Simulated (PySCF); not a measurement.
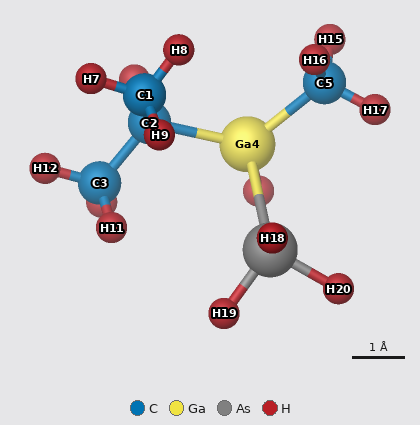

**Figure 1.** The input geometry of the first run (ball-and-stick view, seen at an oblique angle; atoms are numbered from 1 in the order of the input). Sticks mark near contacts.

**Two runs on C₄H₁₄AsGa**

System: C₄H₁₄AsGa, SMILES C[CH](C)[Ga@@H-]([CH3])[AsH3+].
Method of the first run: GIAO PBE0/aug-cc-pVDZ NMR shielding, non-relativistic, gas phase (PySCF 2.14.0).

The geometry comes from this level: PBE0-D3(BJ)/def2-SVP. Text and figures count atoms from 1; the logs count them from 0 in places.

## Input file, the first run
```
{"job": {"kind": "nmr", "xc": "PBE0", "basis": "aug-cc-pVDZ", "pop": true}, "charge": 0, "multiplicity": 1}
C      1.432115     0.455327    -1.222352
C      1.306916     0.108049     0.257180
C      1.789803    -1.308459     0.547708
Ga    -0.522344     0.478700     0.990293
C     -1.518166     2.088766     0.380212
As    -1.871540    -1.358589    -0.461723
H      2.468196     0.335374    -1.589543
H      1.126340     1.491798    -1.436297
H      0.801824    -0.200748    -1.849961
H      1.953302     0.806908     0.823737
H      1.186627    -2.062519     0.010546
H      2.836729    -1.463356     0.227189
H      1.730810    -1.556819     1.619176
H     -0.909646    -0.173483     2.386155
H     -1.225945     2.946945     1.008479
H     -1.290134     2.351730    -0.664421
H     -2.608803     1.976051     0.481622
H     -1.992621    -1.246053    -1.966754
H     -1.508043    -2.826959    -0.430616
H     -3.348269    -1.543700    -0.189189
```

The first line tells a small driver script what to run in PySCF; the rest is the geometry in Å.

Hardware: 1 CPU thread, shared host.

## Output (the first run)
```
coarse grid: 70080 points
cycle   1  E = -4320.7040915947  dE = -1.101e+00  |g| = 5.303e-01  |ddm| = 1.062e+01
cycle   2  E = -4320.6647956905  dE =  3.930e-02  |g| = 6.495e-01  |ddm| = 3.470e+00
cycle   3  E = -4320.7825284717  dE = -1.177e-01  |g| = 5.674e-02  |ddm| = 1.813e+00
cycle   4  E = -4320.7832951679  dE = -7.667e-04  |g| = 2.290e-02  |ddm| = 2.918e-01
cycle   5  E = -4320.7834226724  dE = -1.275e-04  |g| = 7.152e-03  |ddm| = 7.973e-02
cycle   6  E = -4320.7834365249  dE = -1.385e-05  |g| = 1.279e-03  |ddm| = 3.076e-02
cycle   7  E = -4320.7834369736  dE = -4.488e-07  |g| = 3.611e-04  |ddm| = 4.574e-03
final grid: 146408 points
cycle   8  E = -4320.7834971534  dE = -2.191e-07  |g| = 4.639e-04  |ddm| = 3.033e-02
cycle   9  E = -4320.7834971207  dE =  3.267e-08  |g| = 5.808e-04  |ddm| = 3.004e-03
cycle  10  E = -4320.7834972130  dE = -9.224e-08  |g| = 3.657e-05  |ddm| = 1.384e-03
cycle  11  E = -4320.7834972133  dE = -3.201e-10  |g| = 1.521e-05  |ddm| = 1.766e-04
converged SCF energy = -4320.7834972133

GIAO shielding tensors (ppm)
atom      isotropic    diamagn.    paramagn.     s11        s22        s33       span
  0 C      172.690     194.798     -22.108    161.719    163.856    192.495     30.776
  1 C      176.001     196.692     -20.690    169.312    173.862    184.830     15.517
  2 C      171.783     194.798     -23.015    158.441    163.223    193.685     35.244
  3 Ga    1547.823    2631.064   -1083.240   1455.754   1524.092   1663.624    207.870
  4 C      204.033     185.055      18.978    200.174    202.773    209.152      8.978
  5 As    1934.165    2882.224    -948.060   1902.555   1946.288   1953.652     51.097
  6 H       30.069      25.390       4.679     25.700     27.021     37.487     11.787
  7 H       29.721      25.760       3.962     24.577     29.086     35.501     10.924
  8 H       30.828      24.883       5.945     25.918     31.791     34.776      8.858
  9 H       30.672      24.674       5.998     27.023     28.318     36.674      9.651
 10 H       30.772      25.614       5.158     25.426     32.114     34.777      9.351
 11 H       30.058      26.047       4.010     25.602     27.010     37.561     11.959
 12 H       29.715      25.822       3.893     25.129     27.847     36.168     11.039
 13 H       26.291      25.172       1.119     20.390     21.996     36.486     16.096
 14 H       31.782      28.024       3.759     26.911     27.917     40.520     13.609
 15 H       31.488      23.259       8.230     26.610     30.222     37.633     11.023
 16 H       31.771      29.339       2.432     26.368     29.793     39.152     12.784
 17 H       28.041      27.008       1.033     21.433     22.688     40.001     18.568
 18 H       27.893      26.689       1.204     20.740     22.752     40.187     19.447
 19 H       28.159      26.006       2.154     21.501     22.038     40.939     19.438
```

For the second run the input was changed thus:
```diff
-"basis": "aug-cc-pVDZ"
+"basis": "pcSseg-0"
```

How does the second run compare with the first run?

The total energy of the second run is 3190.5 kcal/mol higher, which measures the change of settings and not a stability. The HOMO goes from −6.57 to −6.64 eV. The LUMO goes from −0.65 to 0.10 eV. The dipole moment goes from 2.68 to 3.45 D. Of all shieldings, the largest change is that of Ga4, by +34.1 ppm. Diffuse functions give room to the loosely bound empty orbitals, which lowers the LUMO. The number of SCF iterations is the same. The basis functions go from 290 to 114.

## Output (the second run)
```
coarse grid: 70080 points
cycle   1  E = -4315.6459366843  dE = -2.194e+00  |g| = 4.508e-01  |ddm| = 4.082e+00
cycle   2  E = -4315.6343581288  dE =  1.158e-02  |g| = 4.863e-01  |ddm| = 1.260e+00
cycle   3  E = -4315.6986694247  dE = -6.431e-02  |g| = 4.321e-02  |ddm| = 6.701e-01
cycle   4  E = -4315.6991412159  dE = -4.718e-04  |g| = 1.247e-02  |ddm| = 7.541e-02
cycle   5  E = -4315.6991788038  dE = -3.759e-05  |g| = 4.638e-03  |ddm| = 2.036e-02
cycle   6  E = -4315.6991840520  dE = -5.248e-06  |g| = 7.878e-04  |ddm| = 6.458e-03
final grid: 146408 points
cycle   7  E = -4315.6991726307  dE = -6.123e-08  |g| = 8.910e-04  |ddm| = 3.574e-03
cycle   8  E = -4315.6991725008  dE =  1.299e-07  |g| = 1.143e-03  |ddm| = 2.703e-03
cycle   9  E = -4315.6991728581  dE = -3.573e-07  |g| = 5.745e-05  |ddm| = 1.437e-03
cycle  10  E = -4315.6991728593  dE = -1.175e-09  |g| = 1.019e-05  |ddm| = 1.226e-04
cycle  11  E = -4315.6991728593  dE = -2.819e-11  |g| = 3.456e-06  |ddm| = 1.833e-05
converged SCF energy = -4315.6991728593

GIAO shielding tensors (ppm)
atom      isotropic    diamagn.    paramagn.     s11        s22        s33       span
  0 C      168.767     246.817     -78.050    156.453    159.914    189.933     33.480
  1 C      181.060     243.581     -62.521    174.562    178.069    190.549     15.986
  2 C      167.805     245.896     -78.091    153.088    159.180    191.148     38.060
  3 Ga    1581.963    2624.524   -1042.561   1489.120   1549.257   1707.513    218.393
  4 C      202.022     253.185     -51.162    196.840    199.812    209.415     12.576
  5 As    1962.413    2870.190    -907.777   1917.263   1981.265   1988.712     71.448
  6 H       31.444      31.078       0.366     26.639     28.361     39.332     12.694
  7 H       31.262      30.170       1.092     25.629     30.543     37.613     11.984
  8 H       32.298      30.182       2.115     27.082     33.369     36.443      9.361
  9 H       32.517      33.119      -0.602     28.262     29.933     39.355     11.093
 10 H       32.266      29.760       2.506     26.515     33.785     36.500      9.985
 11 H       31.450      30.610       0.840     26.570     28.361     39.420     12.850
 12 H       31.251      29.782       1.469     26.317     29.014     38.423     12.106
 13 H       27.113      29.084      -1.970     20.641     23.178     37.521     16.880
 14 H       33.195      30.416       2.779     28.005     29.347     42.234     14.229
 15 H       32.953      30.511       2.442     27.912     31.768     39.180     11.268
 16 H       33.226      30.541       2.685     27.545     31.234     40.898     13.352
 17 H       29.583      29.033       0.551     23.040     24.205     41.505     18.465
 18 H       29.531      28.884       0.647     22.385     24.435     41.774     19.388
 19 H       29.769      28.906       0.863     22.994     23.685     42.628     19.634
```

## The two runs side by side

```csv
quantity,the first run,the second run
outcome,converged,converged
total energy (hartree),−4320.783497,−4315.699173
HOMO (eV),−6.57,−6.64
LUMO (eV),−0.65,0.10
dipole moment (D),2.68,3.45
shielding of C1 (ppm),172.7,168.8
shielding of C2 (ppm),176.0,181.1
shielding of C3 (ppm),171.8,167.8
shielding of Ga4 (ppm),1547.8,1582.0
shielding of C5 (ppm),204.0,202.0
shielding of As6 (ppm),1934.2,1962.4
shielding of H10 (ppm),30.7,32.5
SCF iterations,11,11
basis functions,290,114
wall time (shared host),61 s,14 s
```

For both runs: Spin–orbit coupling is left out, which matters for the heavy atoms.
